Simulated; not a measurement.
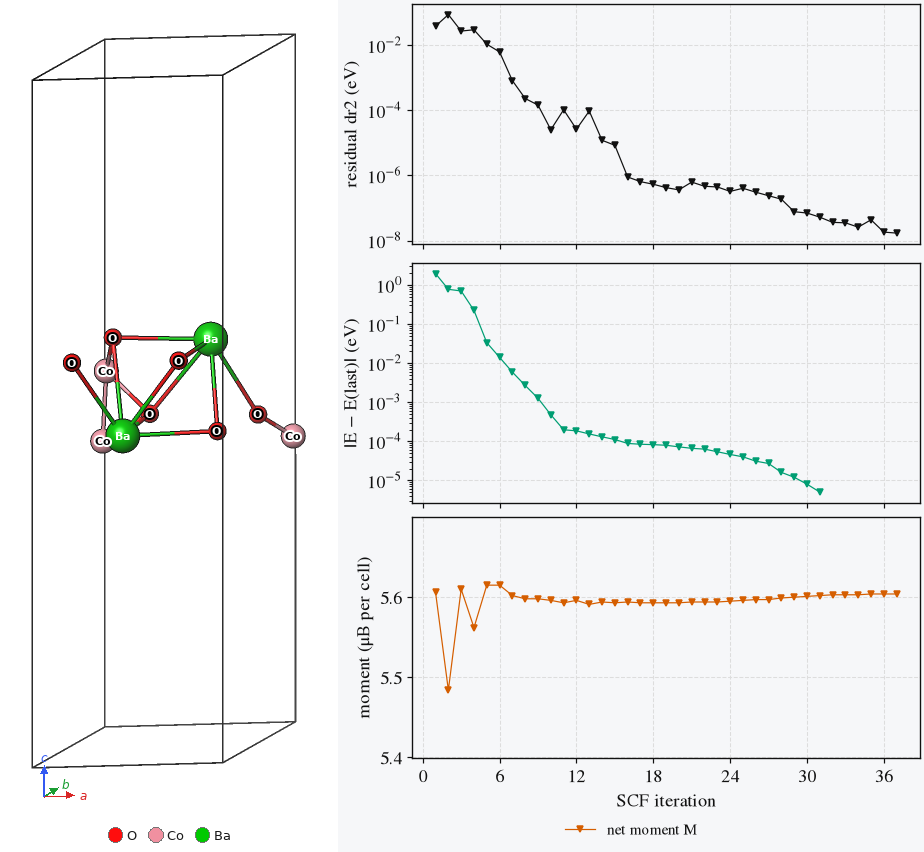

Beside the plot: the structure.

The plot shows the SCF iterations of a calculation: density residual dr2, distance of the Harris–Foulkes energy from its last value, magnetic moments. The run starts from the density of an earlier run. Energy differences below 3 × 10⁻⁶ eV aren't drawn. dr2 is the charge part; the magnetisation has a residual of its own.

BaCoO$_{3}$ (slab, 10 atoms in the cell); DFT, PAW plane waves, r2SCAN+U; cutoff 500 eV, 4×4×1 k-mesh, Fermi–Dirac smearing of 0.1 eV, collinear spins, U = 2.45 eV on Co d.

**Did the calculation converge?**

Converged, in 37 iterations. The residual lingers near 4 × 10⁻⁷ from about step 16 to 27 before it falls again. The program keeps the magnetisation out of the quasi-Newton mixer until iteration 10 and then restarts the mixer with it.

**Read the residual at the first and at the last step drawn.**

It starts near 0.04 and ends near 2 × 10⁻⁸ eV.

**What happens to the magnetisation?**

The net moment stays near 5.6 μB per cell.

Time and hardware: the run behind this (10 atoms in its input) took 8.6 min of wall time on 2 threads (processor not recorded). The program was a development build.
